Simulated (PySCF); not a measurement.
C5H6N, charge +1, SMILES `c1cc[nH+]cc1`.

PySCF calculation, HF/def2-SVP, gas phase; geometry: GFN2-xTB. No frequency check shows the geometry to be a minimum.

Coordinates in Å:

```
C1       1.4154   -0.0065    0.0000
C2       0.7079   -1.2046    0.0000
C3      -0.6722   -1.1690    0.0000
N4      -1.3093    0.0060    0.0000
C5      -0.6610    1.1754    0.0000
C6       0.7194    1.1978    0.0000
H7       2.4949   -0.0115    0.0000
H8       1.2212   -2.1531    0.0000
H9      -1.2710   -2.0681    0.0000
H10     -2.3281    0.0106    0.0000
H11     -1.2511    2.0802    0.0000
H12      1.2418    2.1413    0.0000
```

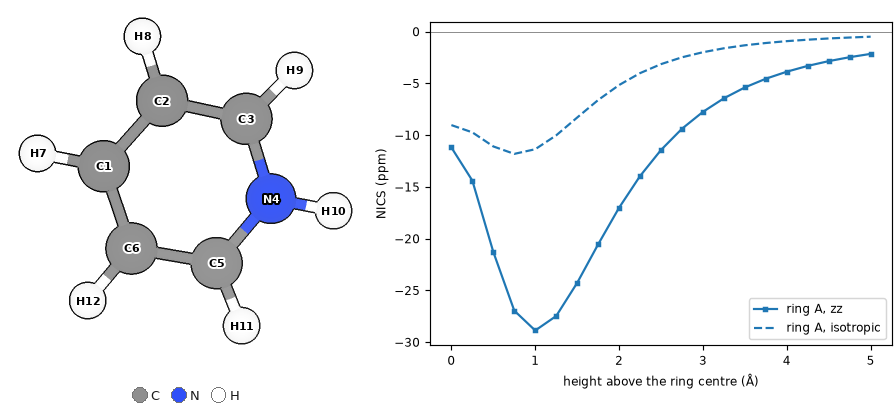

GIAO NICS scans along the ring normals; ring A: 6-membered ring C1/C2/C3/N4/C5/C6.

Read the scans.

Answer. Ring A is strongly diatropic (aromatic): NICSzz reaches −28.9 ppm at 1.00 Å; NICS(0) = −9.0, NICS(1) = −11.4, NICS(1)zz = −28.9 ppm.

The PySCF run took 30 s on 1 thread of Intel(R) Xeon(R) Platinum 8259CL CPU @ 2.50GHz (Skylake/Cascade Lake) (shared host), peak memory 0.46 GiB.
